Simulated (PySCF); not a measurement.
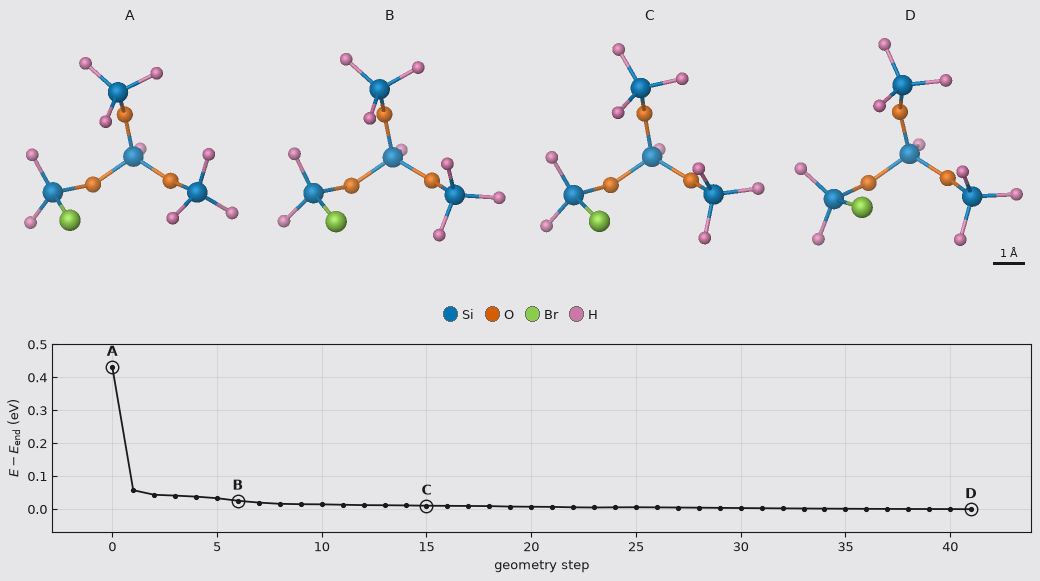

Frames of a relaxation of Si4H9O3Br, marked on the history of the run. Style: ball-and-stick. Shown at a tilt.

The start comes from GFN2-xTB.

All numbers below come from PBE0-D3(BJ)/def2-SVP geometry optimisation, gas phase in PySCF 2.14.0, density-fitted response routines. 

**Describe the path.**

Over 41 geometry steps the energy falls by 0.432 eV. The largest move after the best rigid fit is that of an H atom, 1.15 Å. By element the largest moves are H 1.15 Å, Br 0.60 Å, Si 0.28 Å, O 0.23 Å. Near-neighbour distances that change, for instance: Br–Si 2.192 → 2.234 Å, O–Si 1.603 → 1.644 Å, O–Si 1.626 → 1.662 Å, H–Si 1.453 → 1.485 Å. Among the angles between lasting bonds that change: O–Si–H 101.3° → 107.9°, H–Si–H 118.0° → 112.3°, O–Si–H 102.5° → 108.0°. Among other motions, groups turn about O–Si by about 40°, O–Si by about 35°, O–Si by about 25°. From step 0 to 6: an H atom moves most (0.87 Å), energy −0.407 eV. From step 6 to 15: an H atom moves most (0.55 Å), energy −0.015 eV. From step 15 to 41: an H atom moves most (0.61 Å), energy −0.011 eV.

```csv
step,"E − E(0), eV"
0,0.0000
1,-0.3744
2,-0.3882
3,-0.3909
4,-0.3940
5,-0.3987
6,-0.4066
7,-0.4121
8,-0.4157
9,-0.4170
10,-0.4174
12,-0.4198
13,-0.4201
15,-0.4215
17,-0.4223
18,-0.4228
20,-0.4247
21,-0.4251
23,-0.4270
25,-0.4262
26,-0.4265
28,-0.4275
30,-0.4286
31,-0.4291
33,-0.4300
34,-0.4304
36,-0.4311
38,-0.4315
39,-0.4316
41,-0.4321
```

Run time: the PBE0-D3(BJ)/def2-SVP geometry optimisation behind this (17 atoms in its input) took 40 min of wall time on one thread (processor not recorded).
